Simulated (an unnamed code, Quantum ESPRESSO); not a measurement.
# Charging W(100), 5 layers, part 2 of 6

Aim: potential against charge for W(100), 5 layers facing a metal electrode, and the capacitance that follows.

Quantum ESPRESSO 7.5; plane-wave DFT, PBE, GBRV ultrasoft pseudopotentials; geometry by the unnamed code with PAW datasets.

So far. Step 2 (Relaxation with the unnamed code): The relaxation lowers the energy by 24 meV an atom. Held were the atoms numbered 1, 2 and 3; the forces quoted are those on the free ones.

### 3. SCF with pw.x: charge -0.03 e

ESM with bc3 puts vacuum below and a metal electrode at the cell's upper end, z = c/2, which holds the counter charge and sets the zero of potential. tot_charge counts missing electrons, so a negative value adds electrons. The energies and forces that the log prints for charged cells are not used here.

Level of this step: plane-wave DFT, PBE, GBRV ultrasoft pseudopotentials (Quantum ESPRESSO 7.5).

q0.in reads:

```
&control
  prefix = 'q0'
  outdir = './out'
  pseudo_dir = './pseudo'
  calculation = 'scf'
  tprnfor = .true.
/
&system
  ibrav = 0
  nat = 5
  ntyp = 1
  ecutwfc = 40
  ecutrho = 200
  occupations = 'smearing'
  smearing = 'mv'
  degauss = 0.02
  assume_isolated = 'esm'
  esm_bc = 'bc3'
  tot_charge = -0.03
/
&electrons
  conv_thr = 1e-08
  mixing_beta = 0.4
  electron_maxstep = 120
  mixing_mode = 'local-TF'
/
ATOMIC_SPECIES
  W   183.8400  w_pbe_v1.2.uspp.F.UPF
CELL_PARAMETERS angstrom
  3.16000000000000 0.00000000000000 0.00000000000000
  0.00000000000000 3.16000000000000 0.00000000000000
  0.00000000000000 0.00000000000000 21.32000000000000
ATOMIC_POSITIONS crystal
  W   0.000000000000 0.000000000000 -0.122708311880
  W   0.500000000000 0.500000000000 -0.048599493880
  W   0.000000000000 0.000000000000 0.025509324120
  W   0.500000000000 0.500000000000 0.102632675174
  W   -0.000000000000 -0.000000000000 0.169612627077
K_POINTS automatic
  8 8 1 0 0 0
```

Command:

```bash
$ OMP_NUM_THREADS=1 mpirun -n 4 pw.x -nk 4 -in q0.in > q0.out
```

Output:

```text
Program PWSCF v.7.5 starts
[citation notice left out]

     Parallel version (MPI & OpenMP), running on       4 processor cores
     Number of MPI processes:                 4
     Threads/MPI process:                     1

     MPI processes distributed on     1 nodes
[...]
Current dimensions of program PWSCF are:
     Max number of different atomic species (ntypx) = 10
     Max number of k-points (npk) =  40000
     Max angular momentum in pseudopotentials (lmaxx) =  4
     Message from routine setup:
     using ibrav=0 with symmetry is DISCOURAGED, use correct ibrav instead

     K-points division:     npool     =       4
     Subspace diagonalization in iterative solution of the eigenvalue problem:
     a serial algorithm will be used

     G-vector sticks info
     --------------------
     sticks:   dense  smooth     PW     G-vecs:    dense   smooth      PW
     Sum         569     441    145                68685    48811    8595

     Using Slab Decomposition

     bravais-lattice index     =            0
     lattice parameter (alat)  =       5.9715  a.u.
     unit-cell volume          =    1436.6731 (a.u.)^3
     number of atoms/cell      =            5
     number of atomic types    =            1
     number of electrons       =        70.03
     number of Kohn-Sham states=           42
     kinetic-energy cutoff     =      40.0000  Ry
     charge density cutoff     =     200.0000  Ry
     scf convergence threshold =      1.0E-08
     mixing beta               =       0.4000
     number of iterations used =            8  local-TF  mixing
     Exchange-correlation= SLA  PW   PBE  PBE
                           (   1   4   3   4   0   0   0)

     Effective Screening Medium Method
     =================================
     Boundary Conditions: Vacuum-Slab-Metal
     total charge in unit cell        =  -0.0300
     grid points for fit at edges     =        4

     celldm(1)=   5.971535  celldm(2)=   0.000000  celldm(3)=   0.000000
     celldm(4)=   0.000000  celldm(5)=   0.000000  celldm(6)=   0.000000

     crystal axes: (cart. coord. in units of alat)
               a(1) = (   1.000000   0.000000   0.000000 )
               a(2) = (   0.000000   1.000000   0.000000 )
               a(3) = (   0.000000   0.000000   6.746835 )

     reciprocal axes: (cart. coord. in units 2 pi/alat)
               b(1) = (  1.000000  0.000000  0.000000 )
               b(2) = (  0.000000  1.000000  0.000000 )
               b(3) = (  0.000000  0.000000  0.148218 )

     PseudoPot. # 1 for W  read from file:
     ./pseudo/w_pbe_v1.2.uspp.F.UPF
     Pseudo is Ultrasoft + core correction, Zval = 14.0
     Generated by new atomic code, or converted to UPF format
     Using radial grid of  923 points,  8 beta functions with:
                l(1) =   0
                l(2) =   0
                l(3) =   0
                l(4) =   1
                l(5) =   1
                l(6) =   2
                l(7) =   2
                l(8) =   3
     Q(r) pseudized with  6 coefficients,  rinner =    1.350   1.350   1.350
                                                       1.350   1.350   1.350
                                                       1.350

     atomic species   valence    mass     pseudopotential
     W                14.00   183.84000     W ( 1.00)

      8 Sym. Ops. (no inversion) found

   Cartesian axes

     site n.     atom                  positions (alat units)
         1        W      tau(   1) = (   0.0000000   0.0000000  -0.8278928  )
         2        W      tau(   2) = (   0.5000000   0.5000000  -0.3278928  )
         3        W      tau(   3) = (   0.0000000   0.0000000   0.1721072  )
         4        W      tau(   4) = (   0.5000000   0.5000000   0.6924458  )
         5        W      tau(   5) = (   0.0000000   0.0000000   1.1443485  )

     number of k points=    15  Marzari-Vanderbilt smearing, width (Ry)=  0.0200
                       cart. coord. in units 2pi/alat
        k(    1) = (   0.0000000   0.0000000   0.0000000), wk =   0.0312500
        k(    2) = (   0.0000000   0.1250000   0.0000000), wk =   0.1250000
        k(    3) = (   0.0000000   0.2500000   0.0000000), wk =   0.1250000
        k(    4) = (   0.0000000   0.3750000   0.0000000), wk =   0.1250000
        k(    5) = (   0.0000000  -0.5000000   0.0000000), wk =   0.0625000
        k(    6) = (   0.1250000   0.1250000   0.0000000), wk =   0.1250000
        k(    7) = (   0.1250000   0.2500000   0.0000000), wk =   0.2500000
        k(    8) = (   0.1250000   0.3750000   0.0000000), wk =   0.2500000
        k(    9) = (   0.1250000  -0.5000000   0.0000000), wk =   0.1250000
        k(   10) = (   0.2500000   0.2500000   0.0000000), wk =   0.1250000
[...]
k(   15) = (  -0.5000000  -0.5000000   0.0000000), wk =   0.0312500

     Dense  grid:    68685 G-vectors     FFT dimensions: (  27,  27, 192)

     Smooth grid:    48811 G-vectors     FFT dimensions: (  25,  25, 180)

     Initial potential from superposition of free atoms

     starting charge      69.4983, renormalised to      70.0300

     negative rho (up, down):  3.155E-01 0.000E+00
     Starting wfcs are   65 randomized atomic wfcs

     Self-consistent Calculation

     iteration #  1     ecut=    40.00 Ry     beta= 0.40
     Davidson diagonalization with overlap
     ethr =  1.00E-02,  avg # of iterations =  1.3

     negative rho (up, down):  3.164E-01 0.000E+00

     total energy              =    -795.14733625 Ry
     estimated scf accuracy    <       8.94073876 Ry

     iteration #  2     ecut=    40.00 Ry     beta= 0.40
[...]
negative rho (up, down):  3.188E-01 0.000E+00

[...]
total energy              =    -795.25247073 Ry
     estimated scf accuracy    <       0.69494486 Ry

     iteration #  3     ecut=    40.00 Ry     beta= 0.40
[...]
negative rho (up, down):  3.232E-01 0.000E+00

[...]
total energy              =    -795.19919300 Ry
     estimated scf accuracy    <       0.31390251 Ry

     iteration #  4     ecut=    40.00 Ry     beta= 0.40
[...]
c_bands:  3 eigenvalues not converged
[...]
negative rho (up, down):  3.231E-01 0.000E+00

[...]
negative rho (up, down):  3.276E-01 0.000E+00

[...]
total energy              =    -795.31251872 Ry
     estimated scf accuracy    <       0.00692432 Ry

     iteration # 10     ecut=    40.00 Ry     beta= 0.40
[...]
negative rho (up, down):  3.283E-01 0.000E+00

[...]
total energy              =    -795.31233085 Ry
     estimated scf accuracy    <       0.00691689 Ry

     iteration # 11     ecut=    40.00 Ry     beta= 0.40
[...]
negative rho (up, down):  3.280E-01 0.000E+00

[...]
total energy              =    -795.31367585 Ry
     estimated scf accuracy    <       0.00519616 Ry

     iteration # 12     ecut=    40.00 Ry     beta= 0.40
[...]
c_bands:  3 eigenvalues not converged
[...]
negative rho (up, down):  3.280E-01 0.000E+00

[...]
total energy              =    -795.31448824 Ry
     estimated scf accuracy    <       0.01127384 Ry

     iteration # 13     ecut=    40.00 Ry     beta= 0.40
[...]
negative rho (up, down):  3.270E-01 0.000E+00

[...]
total energy              =    -795.31561808 Ry
     estimated scf accuracy    <       0.00421118 Ry

     iteration # 14     ecut=    40.00 Ry     beta= 0.40
[...]
negative rho (up, down):  3.280E-01 0.000E+00

[...]
total energy              =    -795.31787935 Ry
     estimated scf accuracy    <       0.00123123 Ry

[...]
iteration # 23     ecut=    40.00 Ry     beta= 0.40
[...]
negative rho (up, down):  3.273E-01 0.000E+00

[...]
total energy              =    -795.31380112 Ry
     estimated scf accuracy    <       0.00000160 Ry

     iteration # 24     ecut=    40.00 Ry     beta= 0.40
[...]
negative rho (up, down):  3.274E-01 0.000E+00

[...]
total energy              =    -795.31373637 Ry
     estimated scf accuracy    <       0.00000148 Ry

     iteration # 25     ecut=    40.00 Ry     beta= 0.40
[...]
negative rho (up, down):  3.273E-01 0.000E+00

[...]
total energy              =    -795.31360585 Ry
     estimated scf accuracy    <       0.00000018 Ry

     iteration # 26     ecut=    40.00 Ry     beta= 0.40
[...]
negative rho (up, down):  3.273E-01 0.000E+00

[...]
total energy              =    -795.31362251 Ry
     estimated scf accuracy    <       0.00000291 Ry

     iteration # 27     ecut=    40.00 Ry     beta= 0.40
[...]
negative rho (up, down):  3.274E-01 0.000E+00

[...]
total energy              =    -795.31357386 Ry
     estimated scf accuracy    <       0.00000060 Ry

     iteration # 28     ecut=    40.00 Ry     beta= 0.40
[...]
negative rho (up, down):  3.274E-01 0.000E+00

[...]
total energy              =    -795.31358302 Ry
     estimated scf accuracy    <       0.00000087 Ry

     iteration # 29     ecut=    40.00 Ry     beta= 0.40
[...]
negative rho (up, down):  3.274E-01 0.000E+00

[...]
total energy              =    -795.31359315 Ry
     estimated scf accuracy    <       0.00000030 Ry

     iteration # 30     ecut=    40.00 Ry     beta= 0.40
[...]
negative rho (up, down):  3.274E-01 0.000E+00

[...]
End of self-consistent calculation

          k = 0.0000 0.0000 0.0000 (  6105 PWs)   bands (ev):

   -75.6791 -75.5891 -75.4700 -75.3907 -75.2943 -40.1083 -40.0378 -40.0378
   -39.9980 -39.9070 -39.8144 -39.8144 -39.6295 -39.6295 -39.4964 -39.2981
   -39.2981 -39.2555 -39.1331 -39.1331 -10.3754  -8.5418  -6.9219  -6.8035
    -6.2952  -5.8410  -5.6186  -3.9397  -2.6498  -2.6498  -2.3469  -2.1810
    -2.1810  -1.9801  -1.8032  -1.5914  -1.4301  -1.4228  -1.4228   0.1194
     0.1892   0.1894

          k = 0.0000 0.1250 0.0000 (  6116 PWs)   bands (ev):

   -75.6740 -75.5861 -75.4631 -75.3935 -75.3000 -40.1538 -40.1327 -40.0070
   -39.9847 -39.9048 -39.7905 -39.7788 -39.7384 -39.6256 -39.3890 -39.3675
   -39.3173 -39.2353 -39.1606 -39.1416 -10.0264  -8.2888  -6.7302  -6.5638
    -6.1759  -5.8167  -5.3129  -3.9485  -3.0895  -2.9698  -2.9534  -2.2665
    -2.1437  -2.1156  -1.9692  -1.5966  -1.3304  -0.6604  -0.6223  -0.5738
    -0.2751   0.4107

          k = 0.0000 0.2500 0.0000 (  6090 PWs)   bands (ev):

   -75.6617 -75.5784 -75.4437 -75.4009 -75.3166 -40.2813 -40.2387 -39.9945
   -39.9803 -39.9224 -39.8245 -39.7350 -39.7241 -39.6130 -39.4092 -39.3735
   -39.3311 -39.2424 -39.2382 -39.1397  -9.0791  -7.7404  -6.5740  -6.1486
    -5.8946  -5.6844  -4.2987  -3.8604  -3.6755  -3.2751  -3.1687  -2.6984
    -2.6170  -2.3116  -2.2536  -0.8786  -0.8173  -0.7789  -0.4226  -0.3780
    -0.2360  -0.0831

          k = 0.0000 0.3750 0.0000 (  6082 PWs)   bands (ev):

   -75.6493 -75.5695 -75.4160 -75.4097 -75.3414 -40.3898 -40.3177 -40.1189
   -39.9964 -39.8345 -39.8110 -39.7623 -39.6343 -39.5855 -39.4612 -39.4183
   -39.3491 -39.3243 -39.2238 -39.1378  -7.8836  -7.4255  -6.7405  -5.9407
    -5.7073  -4.9142  -4.4066  -4.2073  -3.3111  -3.1906  -3.1761  -2.7315
    -2.7059  -2.0129  -1.9288  -1.2646  -0.9498  -0.8077  -0.1841  -0.1553
     0.2301   0.4691

          k = 0.0000-0.5000 0.0000 (  6080 PWs)   bands (ev):

   -75.6442 -75.5653 -75.4138 -75.3949 -75.3613 -40.4295 -40.3489 -40.1608
   -40.0191 -39.8534 -39.7627 -39.7464 -39.5652 -39.5541 -39.5227 -39.4405
   -39.4261 -39.2829 -39.2535 -39.1293  -7.4052  -7.2996  -6.6898  -5.8318
    -5.7704  -4.5918  -4.4094  -4.1395  -3.8650  -3.3402  -2.9424  -2.9329
    -2.6548  -1.7615  -1.5032  -1.3726  -0.5818  -0.2664  -0.0059   0.0114
     0.0901   0.6992

          k = 0.1250 0.1250 0.0000 (  6123 PWs)   bands (ev):

   -75.6695 -75.5833 -75.4566 -75.3958 -75.3052 -40.1708 -40.1237 -40.0931
   -39.9789 -39.8625 -39.8437 -39.8083 -39.6751 -39.6604 -39.4108 -39.3387
   -39.3100 -39.2816 -39.1670 -39.1389  -9.6889  -8.0113  -6.4188  -6.4100
    -5.9947  -5.5091  -5.3070  -4.1323  -3.5115  -3.3559  -3.1370  -2.5874
    -2.2634  -2.0067  -1.7934  -1.7207  -1.2824  -0.7074  -0.5662  -0.3686
     0.0010   0.6712

[...]
the Fermi energy is    -1.5264 ev

!    total energy              =    -795.31362030 Ry
     estimated scf accuracy    <          6.7E-09 Ry
     smearing contrib. (-TS)   =       0.00060126 Ry
     internal energy E=F+TS    =    -795.31422155 Ry

     The total energy is F=E-TS. E is the sum of the following terms:
     one-electron contribution =  -57646.58981039 Ry
     hartree contribution      =   28804.03111129 Ry
     xc contribution           =    -205.84681646 Ry
     ewald contribution        =   28253.09129401 Ry

     convergence has been achieved in  30 iterations

     negative rho (up, down):  3.274E-01 0.000E+00

     Forces acting on atoms (cartesian axes, Ry/au):

     atom    1 type  1   force =     0.00000000    0.00000000    0.04587064
     atom    2 type  1   force =     0.00000000    0.00000000   -0.04570952
     atom    3 type  1   force =     0.00000000    0.00000000   -0.00247964
     atom    4 type  1   force =     0.00000000    0.00000000    0.00113784
     atom    5 type  1   force =     0.00000000    0.00000000    0.00143021

     Total force =     0.064830     Total SCF correction =     0.000347

[...]
=------------------------------------------------------------------------------=
   JOB DONE.
=------------------------------------------------------------------------------=
[...]
```

This step gave:

```
Fermi energy                                                   : -1.526 eV
vacuum line at the lower end of the cell, over the Fermi level : 4.242 eV
slope of the potential above                                   : -0.5411 eV/Å
vacuum line at the upper end of the cell, over the Fermi level : 1.528 eV
```

The potential energy, planar mean oscillates, so the rows of the table below give means over windows of 1.56 Å about each position, cut where the curve ends. Its maxima inside the range that stand out by 2 % of the span (Å: eV): -1.8: -8.04, -0.2: -8.52, 1.3: -7.76, 2.9: -10.1, 6.1: 3.70. Its minima: -2.5: -10.2, -1.0: -10.8, 0.6: -10.7, 2.2: -10.9, 3.4: -10.6.

Electrostatic potential energy of an electron; zero at the Fermi level. Potential energy, planar mean against z; means over each step:

| z (Å) | potential energy, planar mean (eV) |
| --- | --- |
| -9.88 | 4.24 |
| -8.32 | 4.24 |
| -6.76 | 4.23 |
| -5.20 | 4.01 |
| -3.64 | -1.45 |
| -2.08 | -9.15 |
| -0.52 | -9.62 |
| 1.04 | -9.25 |
| 2.60 | -10.4 |
| 4.16 | -5.44 |
| 5.72 | 3.34 |
| 7.28 | 3.31 |
| 8.84 | 2.51 |
| 10.40 | 1.84 |

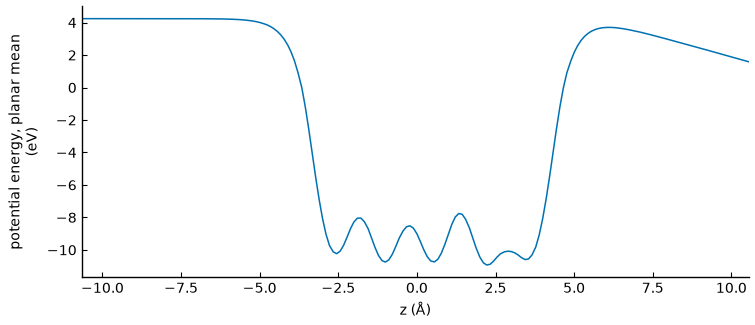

Potential energy, planar mean, plotted against z.

The run needed 30 iterations to bring the estimated error under 1e-08 Ry.

Inside the slab this potential holds the local part of the pseudopotentials, which can be repulsive at the nuclei; only its value in the vacuum has a meaning of its own.

Gauss's law asks for a slope of 180.95 q/A = -0.544 eV/Å in the gap; the run gives -0.541.

(Part 2 of 6 ends here.)

[Logs are printed without paths, hosts, clocks, repeated set-up lines and the standing remarks that a program may print on its own settings, such as how far it seeks lower states.]

[Hosts, paths, dates, database ids (printed as entryN), source tags and the programs' standing remarks are cut or masked in the printed files.]

[Maps of the electrostatic potential energy from the unnamed code leave out the sawtooth potential of an applied field or a dipole correction, so their vacuum need not be flat; planar profiles and work functions include it.]
